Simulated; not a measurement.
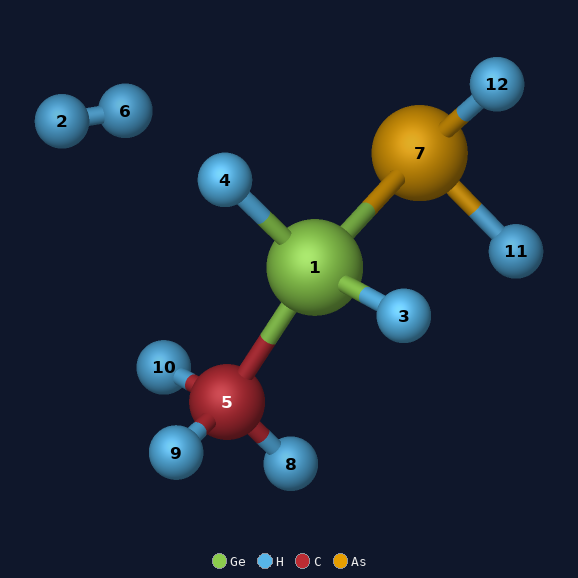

Atoms carry their numbers in the input. Computed geometry: PBE0-D4/def2-TZVP optimisation. No frequency run is at hand to confirm it as a minimum.

Give these bond angles: H3–Ge1–C5, H3–Ge1–As7, H4–Ge1–C5, H4–Ge1–As7, C5–Ge1–As7, Ge1–C5–H8, Ge1–C5–H9, Ge1–C5–H10, Ge1–As7–H11, Ge1–As7–H12.

```csv
angle,degrees
H3–Ge1–C5,110.3
H3–Ge1–As7,111.6
H4–Ge1–C5,110.3
H4–Ge1–As7,107.3
C5–Ge1–As7,108.8
Ge1–C5–H8,110.2
Ge1–C5–H9,110.2
Ge1–C5–H10,110.1
Ge1–As7–H11,92.4
Ge1–As7–H12,93.0
```

Time and hardware: the PBE0-D4/def2-TZVP run behind this (12 atoms in its input) took 1.7 min of wall time on 8 threads of Arm Neoverse V2. The host was shared, and the program was a development build.
